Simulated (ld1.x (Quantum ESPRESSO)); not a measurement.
# Pseudopotential generation for holmium: ultrasoft, LDA (PW92)

Do these settings give a usable potential? It is generated, then checked for transferability, scattering, ghosts and hardness.

The numbers are computed with ld1.x (Quantum ESPRESSO) 7.5 (LDA (PW92), scalar-relativistic, spin-unpolarised reference atom).

### Step 1. Settings

Typed settings, in words:

| Property | Result |
| --- | --- |
| element | holmium (Ho, Z = 67) |
| type | ultrasoft |
| frozen core | [Kr] 4d10 |
| valence charge | 21 |
| reference configuration | 4f11 5s2 5p6 5d0 6s2 6p0 |
| partial waves | 5s (bound): rcut 1.80, rcutus 2.10 bohr; 6s (bound): rcut 1.80, rcutus 2.10 bohr; 5p (bound): rcut 2.50, rcutus 3.15 bohr; 6p (bound, empty): rcut 2.50, rcutus 3.15 bohr; 5d (bound, empty): rcut 2.65, rcutus 2.80 bohr; 5d channel at 1.2 Ry: rcut 2.65, rcutus 2.80 bohr; 4f (bound): rcut 1.30, rcutus 1.45 bohr; 4f channel at 0.55 Ry: rcut 1.30, rcutus 1.45 bohr |
| local potential | all-electron potential smoothed inside 1.45 bohr (lloc = -1) |
| core correction | a·sin(br)/r model core inside 1.30 bohr |
| augmentation charge | PSQ, inside the norm-conserving radii |

The nodes and maxima of the atom's own shells, from an earlier all-electron run, set the scale for the radii.

All-electron outer shells of the reference configuration (LDA (PW92), scalar-relativistic, ld1.x):

```csv
shell,level (eV),outermost node (bohr),outermost maximum (bohr)
4p,-302.38,0.27,0.51
4d,-159.01,0.25,0.52
5s,-50.53,0.62,1.13
5p,-26.00,0.66,1.29
6s,-3.94,1.54,3.35
4f,-3.36,–,0.52
5d,-1.21,0.75,2.13
6p,-1.19,1.89,4.75
```

### Step 2. Generating the potential

Input file Ho.in:

```
 &input
   title='Ho', zed=67., rel=1, dft='PW', iswitch=3,
   config='[Xe] 4f11 5d0 6s2 6p0',
   nld=4, rlderiv=3.40, eminld=-6.0, emaxld=5.0, deld=0.02
 /
 &inputp
   pseudotype=3, tm=.true., lloc=-1, rcloc=1.45,
   nlcc=.true., rcore=1.30,
   which_augfun='PSQ', rmatch_augfun_nc=.true.,
   file_pseudopw='Ho.UPF', file_wfcaegen='ae.wfc', file_wfcncgen='nc.wfc', file_beta='beta', file_chi='chi', file_wfcusgen='us.wfc'
 /
8
5S  1  0   2.00   0.00  1.80  2.10  0.0
6S  2  0   2.00   0.00  1.80  2.10  0.0
5P  2  1   6.00   0.00  2.50  3.15  0.0
6P  3  1   0.00   0.00  2.50  3.15  0.0
5D  3  2   0.00   0.00  2.65  2.80  0.0
5D  3  2   0.00   1.20  2.65  2.80  0.0
4F  4  3  11.00   0.00  1.30  1.45  0.0
4F  4  3   0.00   0.55  1.30  1.45  0.0
 &test
   configts(1)='4f11 5s2 5p6 5d0 6s2 6p0'
 /
```

Launch:

```sh
ld1.x < Ho.in > Ho.out
```

Output in Ho.out (without the banner and most projector matrices):

```text
     Program LD1 v.7.5
     --------------------------- All-electron run ----------------------------

     Ho
     scalar relativistic calculation

     atomic number is 67.00
     dft =PW   lsd =0 sic =0 latt =0  beta=0.20 tr2=1.0E-14
     Exchange-correlation= PW
                           (   1   4   0   0   0   0   0)
     mesh =1265 r(mesh) =  99.01857 a.u. xmin = -7.00 dx = 0.01250
     1 Ry =  13.60569312 eV, c = 137.03599908

     n l     nl                  e(Ry)          e(Ha)          e(eV)
     1 0     1S 1( 2.00)     -4075.5294     -2037.7647    -55450.4025
     2 0     2S 1( 2.00)      -681.7769      -340.8885     -9276.0474
     2 1     2P 1( 6.00)      -604.2294      -302.1147     -8220.9601
     3 0     3S 1( 2.00)      -152.2304       -76.1152     -2071.2001
     3 1     3P 1( 6.00)      -128.5359       -64.2679     -1748.8194
     4 0     4S 1( 2.00)       -30.0258       -15.0129      -408.5217
     4 1     4P 1( 6.00)       -22.2242       -11.1121      -302.3761
     3 2     3D 1(10.00)       -98.4167       -49.2084     -1339.0276
     5 0     5S 1( 2.00)        -3.7141        -1.8570       -50.5323
     5 1     5P 1( 6.00)        -1.9112        -0.9556       -26.0035
     4 2     4D 1(10.00)       -11.6869        -5.8434      -159.0077
     4 3     4F 1(11.00)        -0.2469        -0.1235        -3.3599
     5 2     5D 1( 0.00)        -0.0887        -0.0443        -1.2062
     6 0     6S 1( 2.00)        -0.2896        -0.1448        -3.9404
     6 1     6P 1( 0.00)        -0.0878        -0.0439        -1.1950

     final scf error:  4.5E-15 reached in  28 iterations

     Etot =  -25216.538561 Ry,  -12608.269280 Ha, -343088.485279 eV

     Ekin =   27267.763750 Ry,   13633.881875 Ha,  370996.825731 eV
     Encl =  -61815.711638 Ry,  -30907.855819 Ha, -841045.602729 eV
     Eh   =    9855.729708 Ry,    4927.864854 Ha,  134094.033904 eV
     Exc  =    -524.320380 Ry,    -262.160190 Ha,   -7133.742185 eV

     normalization and overlap integrals

     s(1S/1S) =  1.000000  <r> =   0.0208  <r2> =    0.0006  r(max) =   0.0132
     s(2S/2S) =  1.000000  <r> =   0.0881  <r2> =    0.0092  r(max) =   0.0749
     s(2P/2P) =  1.000000  <r> =   0.0781  <r2> =    0.0074  r(max) =   0.0605
     s(3S/3S) =  1.000000  <r> =   0.2301  <r2> =    0.0605  r(max) =   0.2113
     s(3P/3P) =  1.000000  <r> =   0.2290  <r2> =    0.0608  r(max) =   0.2086
     s(4S/4S) =  1.000000  <r> =   0.5191  <r2> =    0.3043  r(max) =   0.4821
     s(4P/4P) =  1.000000  <r> =   0.5504  <r2> =    0.3449  r(max) =   0.5068
     s(3D/3D) =  1.000000  <r> =   0.2079  <r2> =    0.0508  r(max) =   0.1687
     s(5S/5S) =  1.000000  <r> =   1.2760  <r2> =    1.8364  r(max) =   1.1278
     s(5P/5P) =  1.000000  <r> =   1.5231  <r2> =    2.6507  r(max) =   1.2941
     s(4D/4D) =  1.000000  <r> =   0.5967  <r2> =    0.4137  r(max) =   0.5196
     s(4F/4F) =  1.000000  <r> =   0.8556  <r2> =    1.0298  r(max) =   0.5196
     s(5D/5D) =  1.000000  <r> =   3.4694  <r2> =   15.5866  r(max) =   2.1336
     s(6S/6S) =  1.000000  <r> =   4.0091  <r2> =   18.3458  r(max) =   3.3461
     s(6P/6P) =  1.000000  <r> =   5.7996  <r2> =   38.8700  r(max) =   4.7484

     ------------------------ End of All-electron run ------------------------

     --------------------- Generating US pseudopotential ---------------------

      Generating local potential from pseudized AE potential:
      Matching radius rcloc =   1.4500

      Local pseudo, rcloc= 1.448 Estimated cut-off energy=    11.91 Ry

      Computing core charge for nlcc:

       r > 1.31 : true rho core
       r < 1.31 : rho core = a sin(br)/r    a=   1.54  b=   2.17

      Integrated core pseudo-charge :   1.08
      Wfc-us  5S rcutus= 2.107  Estimated cut-off energy=    12.46 Ry
      Wfc-us  6S rcutus= 2.107  Estimated cut-off energy=    25.20 Ry
      Wfc-us  5P rcutus= 3.143  Estimated cut-off energy=     8.98 Ry
      Wfc-us  6P rcutus= 3.143  Estimated cut-off energy=    16.89 Ry
      Wfc-us  5D rcutus= 2.774  Estimated cut-off energy=    14.63 Ry
      Wfc-us  5D rcutus= 2.774  Estimated cut-off energy=    24.62 Ry
      Wfc-us  4F rcutus= 1.448  Estimated cut-off energy=    76.00 Ry
      Wfc-us  4F rcutus= 1.448  Estimated cut-off energy=   105.13 Ry

     Q pseudized with Bessel functions
     Expected ecutrho=     365.3284 due to l1=  3   l2=  3

     ------------------- End of pseudopotential generation -------------------

     [... the all-electron block is printed once more ...]


     Computing logarithmic derivative in   3.40954
     Computing logarithmic derivative in   3.40954
     Computing the partial wave expansion
     R is outside the sphere for l=    0 j= 0.00
     R is outside the sphere for l=    0 j= 0.00
     R is outside the sphere for l=    1 j= 0.00
     R is outside the sphere for l=    1 j= 0.00
     R is outside the sphere for l=    2 j= 0.00
     R is outside the sphere for l=    2 j= 0.00
     R is outside the sphere for l=    3 j= 0.00
     R is outside the sphere for l=    3 j= 0.00

     ---------------------- Testing the pseudopotential ----------------------

     Ho
     scalar relativistic calculation

     atomic number is 67.00   valence charge is 21.00
     dft =PW   lsd =0 sic =0 latt =0  beta=0.20 tr2=1.0E-14
     mesh =1265 r(mesh) =  99.01857 xmin = -7.00 dx = 0.01250

     n l     nl             e AE (Ry)        e PS (Ry)    De AE-PS (Ry)
     4 3     4F   1(11.00)       -0.24695       -0.24687       -0.00007
     1 0     5S   1( 2.00)       -3.71406       -3.71399       -0.00006
     2 1     5P   1( 6.00)       -1.91122       -1.91117       -0.00005
     3 2     5D   1( 0.00)       -0.08866       -0.08864       -0.00001
     2 0     6S   1( 2.00)       -0.28962       -0.28961       -0.00001
     3 1     6P   1( 0.00)       -0.08783       -0.08784        0.00000

     eps = 6.9E-15  iter = 15

     Etot =  -25216.538561 Ry,  -12608.269280 Ha, -343088.485279 eV
     Etotps =  -346.531307 Ry,    -173.265653 Ha,   -4714.798618 eV

     Ekin =      60.363741 Ry,      30.181871 Ha,     821.290539 eV
     Encl =    -848.594596 Ry,    -424.297298 Ha,  -11545.717663 eV
     Ehrt =     332.926510 Ry,     166.463255 Ha,    4529.695922 eV
     Ecxc =     -35.715358 Ry,     -17.857679 Ha,    -485.932207 eV
     (Ecc =      -0.876378 Ry,      -0.438189 Ha,     -11.923729 eV)
     Epseu=     144.488397 Ry,      72.244199 Ha,    1965.864792 eV

     ---------------------- End of pseudopotential test ----------------------
```

Wall time 1.4 s (1 thread of Neoverse-V1, shared host). (Generation and the later configuration tests together.)

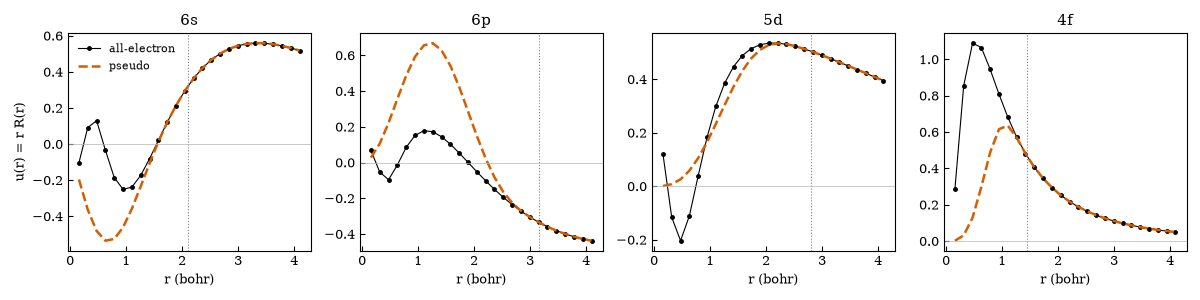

All-electron and pseudo partial waves (6s, 6p, 5d, 4f), with the matching radii dotted. The curves join 26 sampled radii, too few to resolve the innermost nodes.

### Step 3. Transferability test

Input file Ho.test.in:

```
 &input
   title='Ho', zed=67., rel=1, dft='PW', iswitch=2,
   config='[Xe] 4f11 5d0 6s2 6p0'
 /
 &test
   file_pseudo='Ho.UPF', nconf=10,
   configts(1)='4f11 5s2 5p6 5d0 6s2 6p0',
   configts(2)='4f11 5s2 5p6 5d0 6s1 6p0',
   configts(3)='4f11 5s2 5p6 5d0 6s0 6p0',
   configts(4)='4f10 5s2 5p6 5d0 6s0 6p0',
   configts(5)='4f11 5s2 5p6 5d0 6s0 6p2',
   configts(6)='4f12 5s2 5p6 5d0 6s0 6p0',
   configts(7)='4f11 5s2 5p6 5d0 6s1.5 6p0',
   configts(8)='4f10 5s2 5p6 5d1 6s1 6p0',
   configts(9)='4f11 5s2 5p6 5d0 6s2 6p0', lsdts(9)=1,
   configts(10)='4f11 5s2 5p6 5d0 6s1 6p0', lsdts(10)=1
 /
```

Launch:

```sh
ld1.x < Ho.test.in > Ho.test.out
```

Ho.test.out, the pseudopotential blocks:

```text
     ---------------------- Testing the pseudopotential ----------------------

     Ho
     scalar relativistic calculation

     atomic number is 67.00   valence charge is 21.00
     dft =PW   lsd =0 sic =0 latt =0  beta=0.20 tr2=1.0E-14
     mesh =1265 r(mesh) =  99.01857 xmin = -7.00 dx = 0.01250

     n l     nl             e AE (Ry)        e PS (Ry)    De AE-PS (Ry)
     4 3     4F   1(11.00)       -0.24695       -0.24687       -0.00007
     1 0     5S   1( 2.00)       -3.71406       -3.71399       -0.00006
     2 1     5P   1( 6.00)       -1.91122       -1.91117       -0.00005
     3 2     5D   1( 0.00)       -0.08866       -0.08864       -0.00001
     2 0     6S   1( 2.00)       -0.28962       -0.28961       -0.00001
     3 1     6P   1( 0.00)       -0.08783       -0.08784        0.00000

     eps = 6.9E-15  iter = 15

     Etot =  -25216.538561 Ry,  -12608.269280 Ha, -343088.485281 eV
     Etotps =  -346.531307 Ry,    -173.265653 Ha,   -4714.798618 eV

     Ekin =      60.363741 Ry,      30.181871 Ha,     821.290539 eV
     Encl =    -848.594596 Ry,    -424.297298 Ha,  -11545.717663 eV
     Ehrt =     332.926510 Ry,     166.463255 Ha,    4529.695922 eV
     Ecxc =     -35.715358 Ry,     -17.857679 Ha,    -485.932207 eV
     (Ecc =      -0.876378 Ry,      -0.438189 Ha,     -11.923729 eV)
     Epseu=     144.488397 Ry,      72.244199 Ha,    1965.864792 eV

     ---------------------- End of pseudopotential test ----------------------
```

9 tests gave no usable energy difference (4f11 5s2 5p6 5d0 6s1 6p0; 4f11 5s2 5p6 5d0 6s0 6p0; 4f10 5s2 5p6 5d0 6s0 6p0; 4f11 5s2 5p6 5d0 6s0 6p2; others); the test run stopped with "negative rho".

### Step 4. Scattering by logarithmic derivatives

Taken from the files of the generation run. The phase is arctan(r·u′/u) with u = r·R, unwrapped, with energies in Ry. A pole is an energy at which the radial function vanishes at the test radius. The pseudo phase is shifted by a multiple of π to meet the all-electron one at the reference energy. Levels narrower than the energy grid can be missing from the poles. Left out: p, where the overlap operator is not positive , so their phases aren't trusted. The last column is the largest difference on the grid between −1 and +1 Ry.

```tsv
channel	radius (bohr)	reference (Ry)	poles AE	poles PS	window around the reference with phases within 0.05 rad (Ry)	largest difference near zero (rad)
s	3.41	-0.29	-3.70, 1.12	-3.70, 1.11, 2.15	below 2.0	0.000
d	3.41	-0.09	0.38, 4.04	0.38, 3.82	below 4.4	0.000
f	3.41	-0.25	-0.23, 2.62	-0.23, 2.62	below 4.4	0.000
```

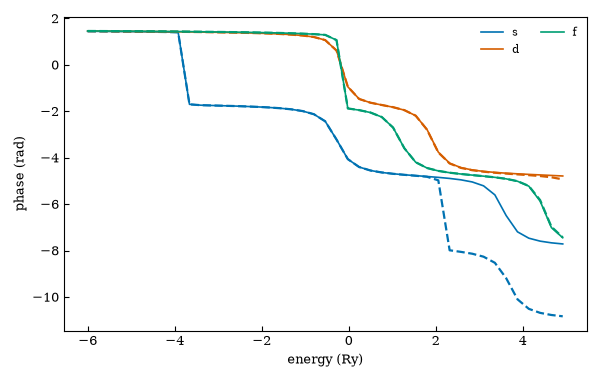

All-electron (solid) and pseudo (dashed) phases against energy.

### Step 5. Plane-wave convergence, by spherical Bessel functions

This step uses the generator's waves and projectors in a separate script. Basis: spherical Bessel functions vanishing at 20 bohr, q² up to the cutoff; potential fixed at the reference.

No cutoffs are read. The overlap operator is not positive in p (lowest eigenvalue -1.038), so the test is not defined there. The ghost test is not conclusive.

### Step 6. Summary of results

```
                                                quantity                        value
                                                 cutoffs               not determined
                                            bound ghosts               not determined
                                     configuration tests  no usable energy difference
largest phase difference near zero energy, channels read                    0.000 rad
         lowest eigenvalue of the overlap (Bessel basis)                   -1.038 (p)
               density cutoff estimated by the generator                       365 Ry
```

**Reading.** The overlap operator is not positive definite in p, so a plane-wave run would break down once the basis is large enough. The test run broke off, so later configurations gave nothing; no test gave an energy difference. No cutoffs are read. Ghosts could not be judged. Near zero energy the phases of the channels with partial waves that could be evaluated agree within 0.001 rad. All of this concerns the isolated atom, not yet a solid.
